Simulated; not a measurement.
# The band structure of Bi₂Te₂S quintuple layer, 1 layers

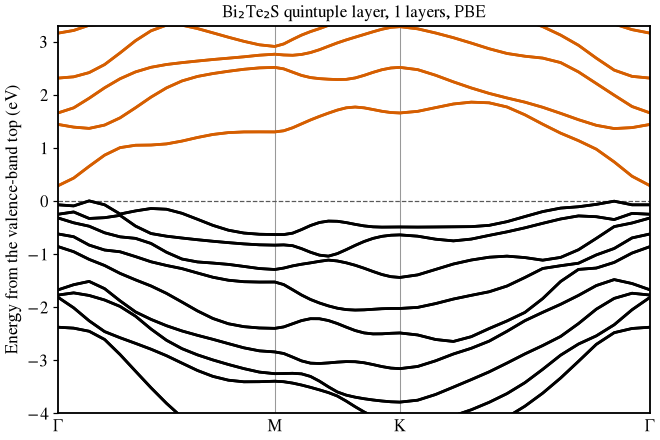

Bi₂Te₂S quintuple layer, 1 layers, with a = 4.250 Å in the plane. These bands were computed with PBE and spin–orbit coupling (a plane-wave cutoff of 420 eV and 12 × 12 × 1 k-points). Zero is the top of the valence band.

Along this path the valence-band top lies between Γ and M (about 14 % of the way from Γ) and the conduction-band bottom at Γ. The gap between them is 0.29 eV and indirect; the smallest vertical gap is 0.36 eV, at Γ. Another maximum, between Γ and K (about 14 % of the way from Γ), lies only 6 meV lower. Gaps from PBE tend to fall short of measured ones, often by a third or more.

```
point  highest filled (eV)  lowest empty (eV)  difference (eV)
    Γ                −0.07               0.29             0.36
    M                −0.63               1.30             1.93
    K                −0.49               1.66             2.15
```

The run (SCF and bands, PBE, spin-orbit, Bi2Te2S, 5 atoms, k-mesh 12×12×1, cutoff 420 eV) took 94 s on 4 threads of Intel Xeon 6975P-C (Granite Rapids), shared host.
